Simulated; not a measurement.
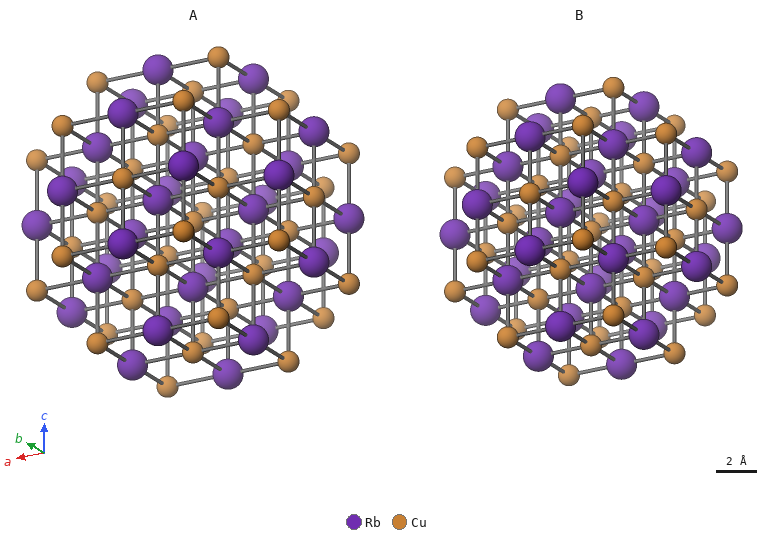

Two geometries of solid RbCu (a generated structure, set up in Fm-3m) (coarse preliminary run), drawn at one scale. One is the start of a relaxation, the other its converged end. The picture is a ball-and-stick view of the conventional cell (4 times the calculation's cell), seen from a free direction. Lengths and directions refer to the drawn axes.

These are results of DFT PBE, scalar-relativistic, plane waves, PAW, not measurements. Set-up: plane-wave cutoff 420 eV; k-point mesh 6 × 6 × 6; occupations gaussian; smearing width 0.1 eV; no spin polarisation; cell and atoms relaxed; force threshold 0.04 eV/Å; at most 70 steps.

Q: Which of the two is the end point?

A: Structure A is the relaxed one. Over 5 accepted moves (7 points after the start) the energy falls by 0.447 eV per cell of the calculation. All forces vanish by symmetry, so only the cell relaxes. Pressure: 6.63 GPa at the start and 0.02 GPa at the end. At 2 points the geometry stayed and the basis and grid were re-selected for the new cell (energy shift of 27.2 meV per cell of the calculation at most each time). The atoms keep their places relative to the cell (all moves are under 0.005 Å). Cell: a = b = c 6.220 → 7.127 Å (+14.6 %). Volume +50.4 %. Among the contacts that change: Cu–Rb 3.110 → 3.564 Å. The space group stays Fm-3m (No. 225).

Timing: the PBE cell relaxation behind this (2 atoms in its input) took 15 s of wall time on one thread of Arm Neoverse V1, with a peak memory of 0.34 GiB. The command was `dft run input.yaml --threads 1 --pin off --max-ram 2560MiB --backend cpu --events-out ev --progress --plain --runs-dir out`. The host was shared, so the time is rough. The program was a development build.
